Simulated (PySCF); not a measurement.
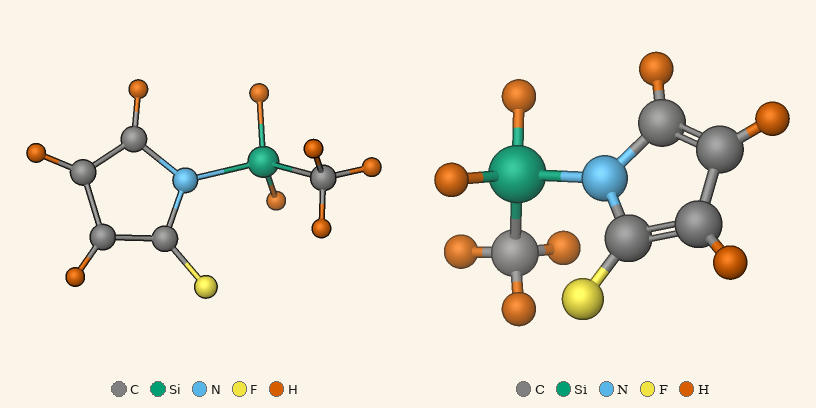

Both panels show the same species.

The computed structure is the end point of a PBE0-D3(BJ)/def2-SVP optimisation. No frequency run is at hand to confirm it as a minimum.

Count the atoms of each element.

C5H8FNSi, 16 atoms: 5 carbon, 8 hydrogen, 1 fluorine, 1 nitrogen and 1 silicon.

Write the SMILES.

C[SiH2]n1cccc1F

Which point group does it belong to?

C1.

Name some functional groups or characteristic bonds that it holds.

Among them: C–F bond, Si–H bond, Si–N bond.

The parts below concern this one geometry. Atoms keep their numbers from picture to picture.

**Shape**

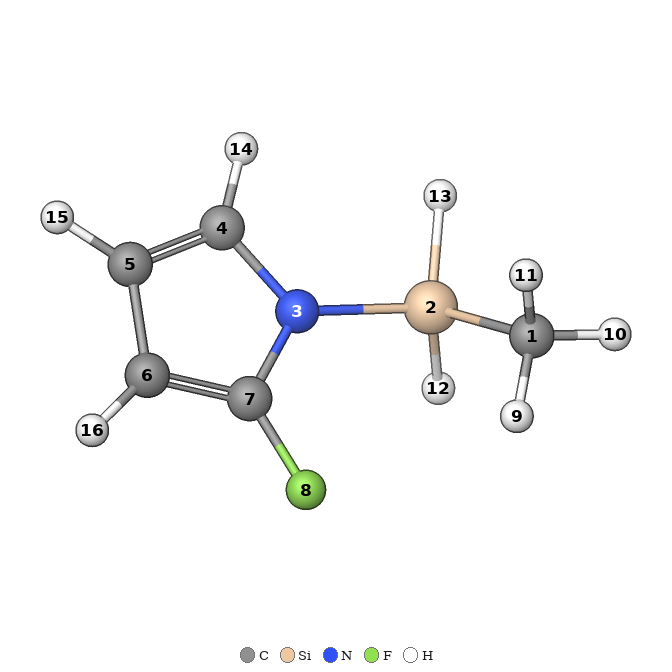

The atoms are numbered. No frequency run is at hand to confirm it as a minimum.

Give the bond lengths.

```tsv
bond	length (Å)	order
C1–Si2	1.864	single
C1–H9	1.100	single
C1–H10	1.101	single
C1–H11	1.100	single
Si2–N3	1.785	single
Si2–H12	1.491	single
Si2–H13	1.490	single
N3–C4	1.389	aromatic
N3–C7	1.365	aromatic
C4–C5	1.372	aromatic
C4–H14	1.087	single
C5–C6	1.430	aromatic
C5–H15	1.088	single
C6–C7	1.367	aromatic
C6–H16	1.087	single
C7–F8	1.327	single
```

**Polarisability**

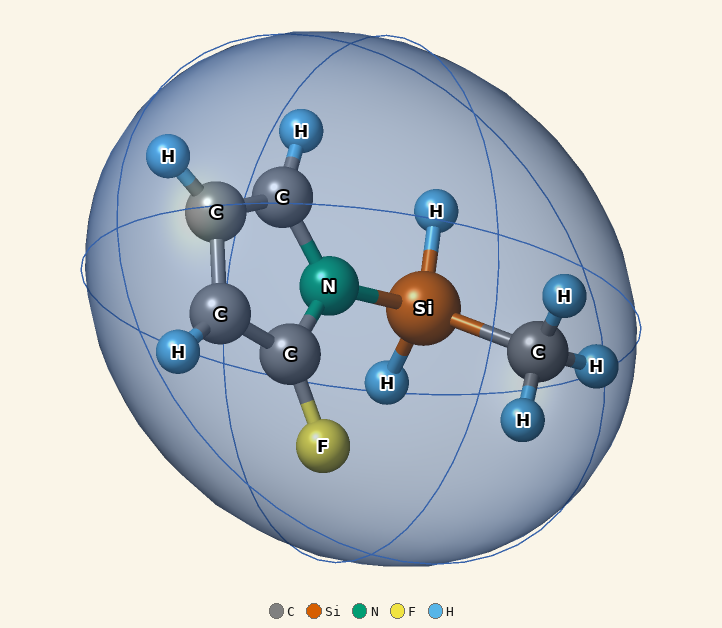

The ellipsoid shows the static dipole polarisability: its half-axes are proportional to the principal values. No frequency run is at hand to confirm it as a minimum. Method: CAM-B3LYP/def2-SVPD in chloroform (IEF-PCM) (PySCF 2.14.0).

How large and how anisotropic is the polarisability?

Principal values 86.3, 113.3, 132.4 bohr³; mean 110.7 bohr³ (16.40 Å³); anisotropy 40.1 bohr³, so the longest axis is 1.53 times the shortest.

**NMR shielding**

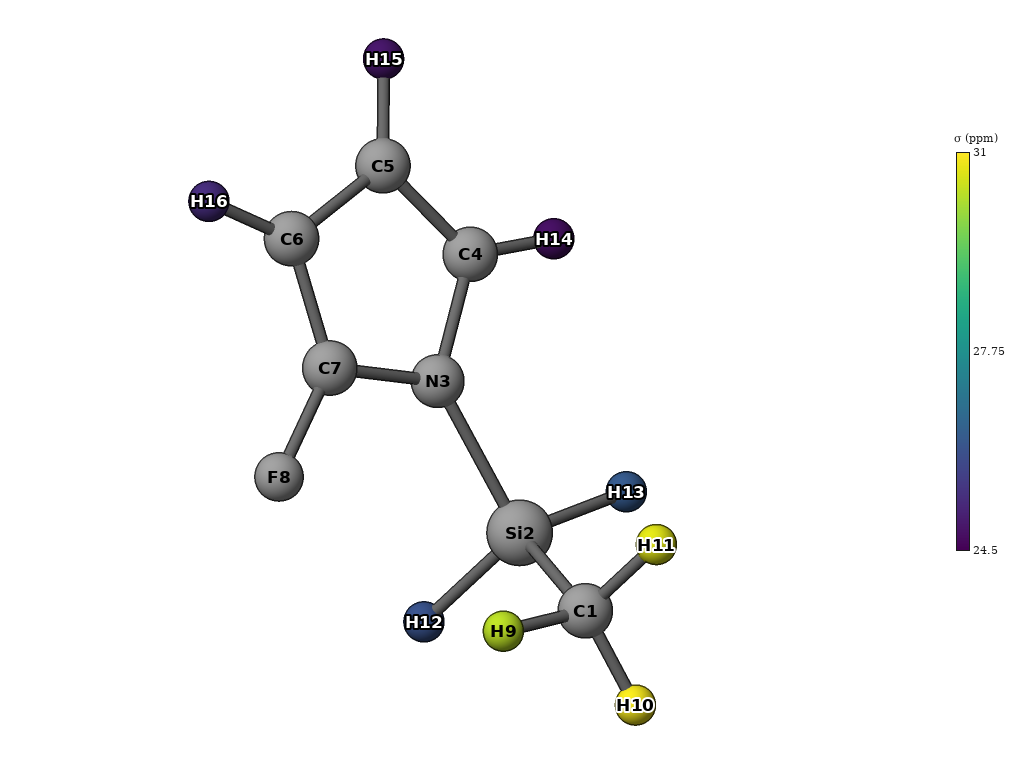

Atoms are coloured by their isotropic NMR shieldings (H only, the others grey). No frequency run is at hand to confirm it as a minimum. Method: GIAO PBE0/pcSseg-1 NMR shielding, non-relativistic, IEF-PCM dimethylsulfoxide (PySCF 2.14.0).

Give the isotropic NMR shieldings of the H atoms atom by atom.

```tsv
atom	σ (ppm)
H9	30.32
H10	30.88
H11	30.67
H12	26.15
H13	26.33
H14	24.79
H15	24.91
H16	25.36
```

**Ring current**

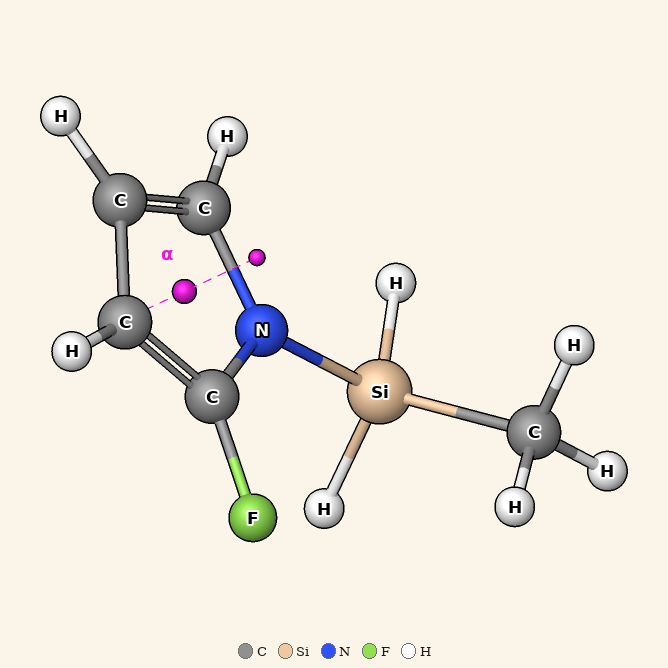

The small points mark where nucleus-independent chemical shifts (NICS) were computed: at the centre of each lettered ring and 1 Å above and below it. No frequency run is at hand to confirm it as a minimum. Level of theory: GIAO PBE0/pcSseg-1 NMR shielding, non-relativistic, IEF-PCM dimethylsulfoxide (PySCF 2.14.0).

Give NICS(0), NICS(1) and the out-of-plane component NICS(1)zz for each ring (means of the two sides).

```
ring  members  NICS(0)  NICS(1)  NICS(1)zz
   α      C4N    −14.0    −10.2      −25.9
```

Values in ppm.

What do the values say about the ring currents?

Ring α: diatropic, as in an aromatic ring. NICS is one index among several.

**Excitation**

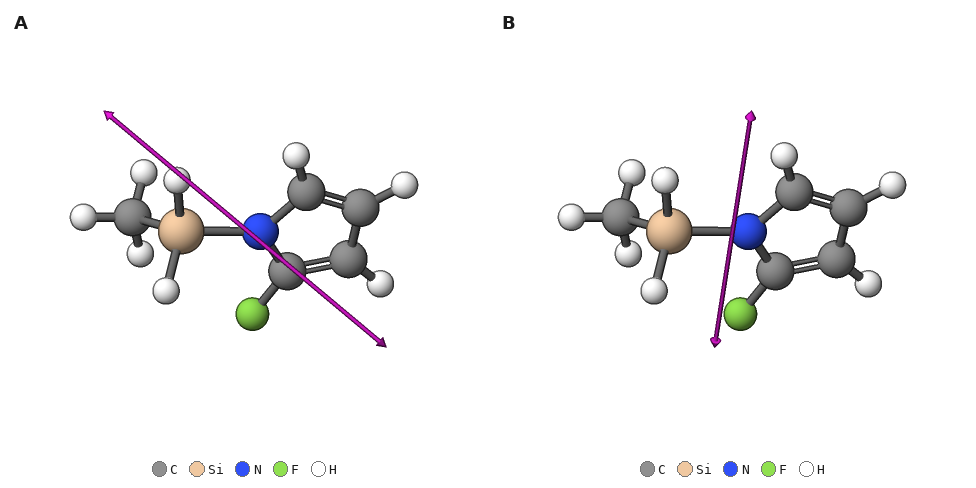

The double arrows show the directions of two transition dipoles from the ground state (lengths mean nothing). No frequency run is at hand to confirm it as a minimum. Properties computed with TDDFT CAM-B3LYP/def2-SVPD, vertical, IEF-PCM chloroform (non-equilibrium linear response), core orbitals frozen in the response (PySCF 2.14.0).

One belongs to singlet state 2 and one to singlet state 5. Which is which?

A: state 5, 6.95 eV (178 nm), oscillator strength 0.017, of mixed character, with the largest part HOMO → LUMO+5 (weight 0.48).
B: state 2, 6.22 eV (199 nm), oscillator strength 0.10, of mixed character, with the largest part HOMO → LUMO+2 (weight 0.33).

Wall time of the runs with 16 atoms in the input: PBE0/pcSseg-1 NMR shielding, 67 s; TDDFT CAM-B3LYP/def2-SVPD, 1.8 min; PBE0-D3(BJ)/def2-SVP geometry optimisation, 3.5 min. They ran on one thread (processor not recorded). This isn't a like-for-like benchmark.
